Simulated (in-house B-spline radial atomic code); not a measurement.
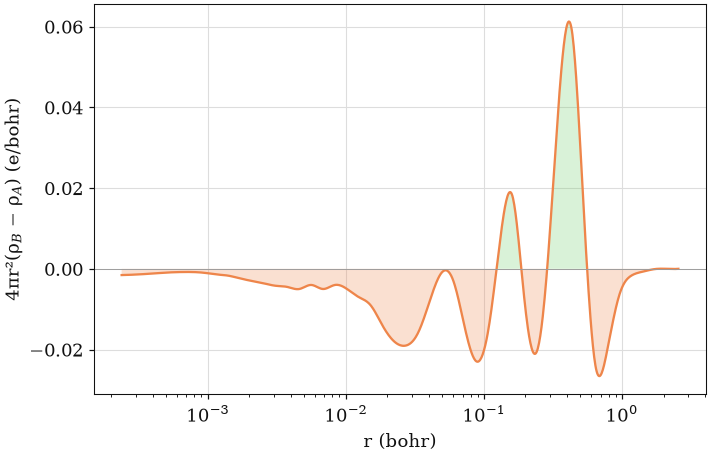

The polonium ion Po²³⁺ in [Kr] 4d10 4f14 5s1 (high spin) was computed by two methods: BLYP; PBE. Both runs are scalar-relativistic, spin-polarised and spherical. Computed with an in-house B-spline radial code.

The plot shows the radial density of run B less that of run A; on the logarithmic r axis, areas aren't charges.

A is BLYP and B is PBE.

### Where does the charge move between the methods?

B holds 0.011 electrons more than A where the difference is positive (most at r = 0.41 bohr) and as many fewer where it is negative (most at r = 0.68 bohr), out of 61 electrons.

Cost: of two timed runs behind this, the shorter needed 0.2 s of wall time and the longer 0.21 s, on one thread (processor not recorded).
